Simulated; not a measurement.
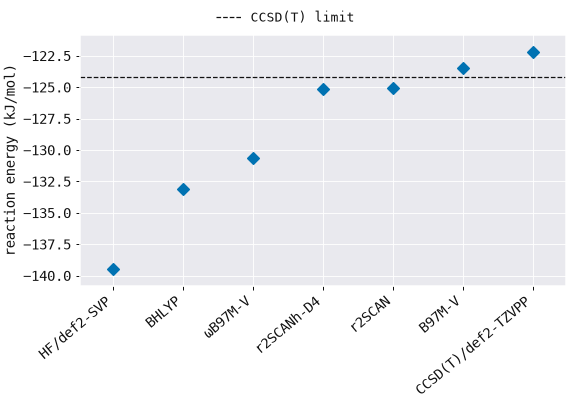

Electronic reaction energy of CH₈OSi₂ (C[SiH](O)[SiH3]) + HCl (Cl) → CH₅ClOSi (C[SiH](O)Cl) + SiH₄ ([SiH4]) (SMILES in brackets) at several levels (functionals in def2-TZVPP unless a basis is named), isolated molecules at PBE0-D4 triple-zeta geometries, minima by their frequencies, no zero-point or thermal terms. The line is frozen-core CCSD(T) at the basis limit (MP2 extrapolated from triple and quadruple zeta, plus CCSD(T) less MP2 in a smaller set). No dispersion term is added to BHLYP and r2SCAN. The distance of HF/def2-SVP and CCSD(T)/def2-TZVPP to the limit includes basis error.

What do zero-point energy and temperature add?

Zero-point change 4.2 kJ/mol; at 298.15 K and 1 bar the CCSD(T) limit plus thermal terms gives an enthalpy of reaction of −122.8 and a free energy of −118.5 kJ/mol (harmonic PBE0-D4 modes, ideal gas).

What range do the values span, the line included?

From −139.4 kJ/mol (HF/def2-SVP) to −122.2 kJ/mol (CCSD(T)/def2-TZVPP).
